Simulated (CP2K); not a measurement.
# PM3 run of CH2GaN (SMILES N#[C][GaH2])

Aim: the vertical ionisation energy of CH2GaN at PM3, from 2 runs. 

The calculation is run with CP2K 2026.2.

### Step 1. The system as given

CH2GaN has 5 atoms, charge 0, and is taken as a singlet. SMILES: `N#[C][GaH2]`. The shape comes from GFN2-xTB, which is rough for such elements, and wasn't checked as a minimum.

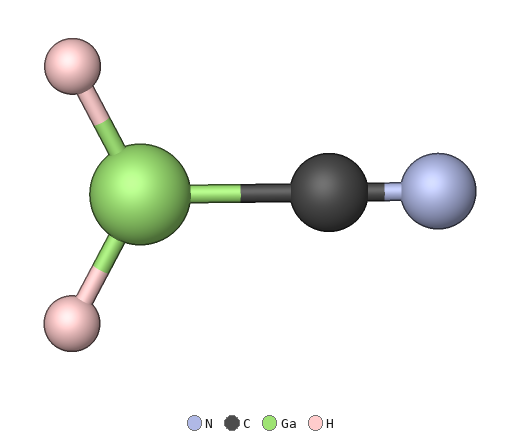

The structure, seen from a chosen angle (nitrogen light blue, carbon dark grey, gallium green, hydrogen pink).

### Step 2. Energy and forces at PM3

Input file job.inp:

```
&GLOBAL
 PROJECT_NAME job
 RUN_TYPE ENERGY_FORCE
 PRINT_LEVEL MEDIUM
&END GLOBAL

&FORCE_EVAL
 METHOD QUICKSTEP
 &DFT
  &QS
   METHOD PM3
   EPS_DEFAULT 1.0E-10
   &SE
    &COULOMB
     CUTOFF [angstrom] 50
     RC_RANGE [angstrom] 0
    &END COULOMB
    &EXCHANGE
     CUTOFF [angstrom] 50
     RC_RANGE [angstrom] 0
    &END EXCHANGE
   &END SE
  &END QS
  &POISSON
   PERIODIC NONE
   POISSON_SOLVER ANALYTIC
  &END POISSON
  &SCF
   SCF_GUESS ATOMIC
   EPS_SCF 1.0E-06
   MAX_SCF 150
   ADDED_MOS 4
   &DIAGONALIZATION
    ALGORITHM STANDARD
   &END DIAGONALIZATION
   &MIXING
    METHOD DIRECT_P_MIXING
    ALPHA 0.4
   &END MIXING
  &END SCF
  &PRINT
   &MOMENTS
    PERIODIC F
    REFERENCE COM
    MAX_MOMENT 1
   &END MOMENTS
   &MO ON
    ENERGIES T
    OCCUPATION_NUMBERS T
    NDIGITS 6
    &EACH
     QS_SCF 0
    &END EACH
    ADD_LAST NUMERIC
   &END MO
   &HIRSHFELD OFF
   &END HIRSHFELD
  &END PRINT
 &END DFT
 &SUBSYS
  &CELL
   ABC 15.5 14.9 14.1
   PERIODIC NONE
  &END CELL
  &COORD
   N      1.710270    -1.066290     1.304080
   C      0.887360    -0.552650     0.685750
   Ga    -0.527260     0.327570    -0.401670
   H     -1.777850    -0.529290    -0.784540
   H     -0.292530     1.820650    -0.803630
  &END COORD
  &TOPOLOGY
   &CENTER_COORDINATES
   &END CENTER_COORDINATES
  &END TOPOLOGY
 &END SUBSYS
 &PRINT
  &FORCES ON
  &END FORCES
 &END PRINT
&END FORCE_EVAL
```

Launch:

```console
$ OMP_NUM_THREADS=1 cp2k.psmp -i job.inp > job.out 2>&1
```

The log of the run:

```text
CP2K| version string:                                       CP2K version 2026.2
[...]
 GLOBAL| Method name                                                        CP2K
[...]
 GLOBAL| Run type                                                   ENERGY_FORCE
[...]
                             - Atoms:                                          5
[...]
                             - Spherical basis functions:                     14
[...]
 Number of electrons:                                                         14
[...]
     1 P_Mix/Diag. 0.40E+00    0.0     0.71822105       -10.3247711811 -1.03E+01
[...]
    16 DIIS/Diag.  0.23E-06    0.0     0.00000091       -13.5126322362 -8.87E-12
  *** SCF run converged in    16 steps ***
  Core-core repulsion energy [eV]:                            435.23117620833506
  Core Hamiltonian energy [eV]:                              -558.07373543076528
  Two-electron integral energy [eV]:                         -489.70972693876337
  Electronic energy [eV]:                                    -802.92859890014699
  Total energy [eV]:                                         -367.69742269181188
  Atomic reference energy [eV]:                               371.98371902985690
  Heat of formation [kcal/mol]:                                98.84434955660015
[...]
 SE_DIPOLE| Moment [Debye]          2.86386869      -1.77958193       2.18914083
 SE_DIPOLE| Derivative [a.u.]       0.00000000       0.00000000       0.00000000
 ENERGY| Total FORCE_EVAL ( QS ) energy [hartree]            -13.512632236204514
 FORCES| Atomic forces [hartree/bohr]
 FORCES|   Atom     x               y               z               |f|
 FORCES|      1  1.38963337E-02 -8.64714008E-03  1.04972785E-02   1.94441245E-02
 FORCES|      2 -4.07514905E-02  2.52688371E-02 -3.11480887E-02   5.71786808E-02
 FORCES|      3  3.42560391E-02 -2.10925375E-02  2.63123679E-02   4.80698664E-02
 FORCES|      4 -1.14488809E-02 -1.00367595E-02 -2.72645391E-03   1.54676102E-02
 FORCES|      5  4.04799855E-03  1.45076000E-02 -2.93510380E-03   1.53450834E-02
 FORCES| Sum    -4.09394740E-16 -6.93889390E-18 -9.71445147E-17
 FORCES| Total atomic force                                       4.20819746E-16
[...]
```

It took 0.22 s on 1 thread of Arm Neoverse V2, shared host.

### Step 3. The doublet cation at the same level

Input file job.inp:

```
&GLOBAL
  PROJECT job
  RUN_TYPE ENERGY_FORCE
  PRINT_LEVEL MEDIUM
&END GLOBAL

&FORCE_EVAL
  METHOD QUICKSTEP
  &DFT
    CHARGE 1
    MULTIPLICITY 2
    UKS T
    &QS
      METHOD PM3
      EPS_DEFAULT 1.0E-10
      &SE
        &COULOMB
          CUTOFF [angstrom] 50
          RC_RANGE [angstrom] 0
        &END COULOMB
        &EXCHANGE
          CUTOFF [angstrom] 50
          RC_RANGE [angstrom] 0
        &END EXCHANGE
      &END SE
    &END QS
    &POISSON
      PERIODIC NONE
      POISSON_SOLVER ANALYTIC
    &END POISSON
    # SCF settings
    &SCF
      SCF_GUESS ATOMIC
      EPS_SCF 1.0E-06
      MAX_SCF 100
      ADDED_MOS 8
      &DIAGONALIZATION
        ALGORITHM STANDARD
      &END DIAGONALIZATION
      &MIXING
        METHOD DIRECT_P_MIXING
        ALPHA 0.4
      &END MIXING
    &END SCF
    &PRINT
      &MOMENTS
        PERIODIC F
        REFERENCE COM
        MAX_MOMENT 1
      &END MOMENTS
      &MO ON
        ENERGIES T
        OCCUPATION_NUMBERS T
        NDIGITS 6
        &EACH
          QS_SCF 0
        &END EACH
        ADD_LAST NUMERIC
      &END MO
      &HIRSHFELD OFF
      &END HIRSHFELD
    &END PRINT
  &END DFT
  # structure
  &SUBSYS
    &CELL
      ABC 15.5 14.9 14.1
      PERIODIC NONE
    &END CELL
    &COORD
      N      1.710270    -1.066290     1.304080
      C      0.887360    -0.552650     0.685750
      Ga    -0.527260     0.327570    -0.401670
      H     -1.777850    -0.529290    -0.784540
      H     -0.292530     1.820650    -0.803630
    &END COORD
    &TOPOLOGY
      &CENTER_COORDINATES
      &END CENTER_COORDINATES
    &END TOPOLOGY
  &END SUBSYS
  # extra output
  &PRINT
    &FORCES ON
    &END FORCES
  &END PRINT
&END FORCE_EVAL
```

Launch:

```console
$ OMP_NUM_THREADS=1 cp2k.psmp -i job.inp -o job.out
```

The log of the run:

```text
CP2K| version string:                                       CP2K version 2026.2
[...]
 GLOBAL| Method name                                                        CP2K
[...]
 GLOBAL| Run type                                                   ENERGY_FORCE
[...]
 *** WARNING in qs_environment.F:2210 :: More added MOs requested than     ***
 *** available. The full set of unoccupied MOs will be used. Use           ***
 *** 'ADDED_MOS -1' to always use all available MOs and to get rid of this ***
[...]
                             - Atoms:                                          5
[...]
                             - Spherical basis functions:                     14
[...]
 Number of electrons:                                                          7
[...]
     1 P_Mix/Diag. 0.40E+00    0.0     0.36499594        -9.9143084028 -9.91E+00
[...]
    30 DIIS/Diag.  0.15E-06    0.0     0.00000045       -13.1095245757  1.02E-12
  *** SCF run converged in    30 steps ***
  Core-core repulsion energy [eV]:                            435.23117620833506
  Core Hamiltonian energy [eV]:                              -532.34742736684905
  Two-electron integral energy [eV]:                         -519.22410849647827
  Electronic energy [eV]:                                    -791.95948161508818
  Total energy [eV]:                                         -356.72830540675318
  Atomic reference energy [eV]:                               371.98371902985690
  Heat of formation [kcal/mol]:                               351.79822342389491
[...]
 SE_DIPOLE| Moment [Debye]          4.33397395      -2.70033733       3.32578994
 SE_DIPOLE| Derivative [a.u.]       0.00000000       0.00000000       0.00000000
 ENERGY| Total FORCE_EVAL ( QS ) energy [hartree]            -13.109524575716154
 FORCES| Atomic forces [hartree/bohr]
 FORCES|   Atom     x               y               z               |f|
 FORCES|      1  1.90881098E-02 -1.19029495E-02  1.44787102E-02   2.67519942E-02
 FORCES|      2 -5.95031000E-02  3.70625172E-02 -4.56309461E-02   8.36446791E-02
 FORCES|      3  7.31835963E-02 -4.57070959E-02  5.64757368E-02   1.03123645E-01
 FORCES|      4 -3.14453418E-02 -1.35451550E-02 -1.24714847E-02   3.64392464E-02
 FORCES|      5 -1.32326438E-03  3.40926832E-02 -1.28520161E-02   3.64586944E-02
 FORCES| Sum    -4.30211422E-16 -1.38777878E-16 -3.33066907E-16
 FORCES| Total atomic force                                       5.61493305E-16
[...]
```

Wall time 0.26 s (1 thread of Arm Neoverse V2, shared host).

### Step 4. What came out

At PM3:

```
                                                 quantity           value
                             singlet CH2GaN: total energy    -13.51263 Eh
                            singlet CH2GaN: dipole moment          4.02 D
                              singlet CH2GaN: HOMO energy       -11.73 eV
                              singlet CH2GaN: LUMO energy        -3.42 eV
                            singlet CH2GaN: HOMO–LUMO gap         8.31 eV
singlet CH2GaN: heat of formation at this unrelaxed shape   98.8 kcal/mol
                 singlet CH2GaN: largest force on an atom      2.940 eV/Å
                             doublet cation: total energy    -13.10952 Eh
       doublet cation: HOMO energy (highest over α and β)       -16.47 eV
        doublet cation: LUMO energy (lowest over α and β)       -10.28 eV
doublet cation: heat of formation at this unrelaxed shape  351.8 kcal/mol
                 doublet cation: largest force on an atom      5.303 eV/Å
       vertical ionisation energy (to the doublet cation)       10.969 eV
```

What this shows: The vertical ionisation energy comes to 10.97 eV (1058 kJ/mol). The largest force (singlet CH2GaN) is 2.94 eV/Å: the shape isn't a stationary point for this species at this level.
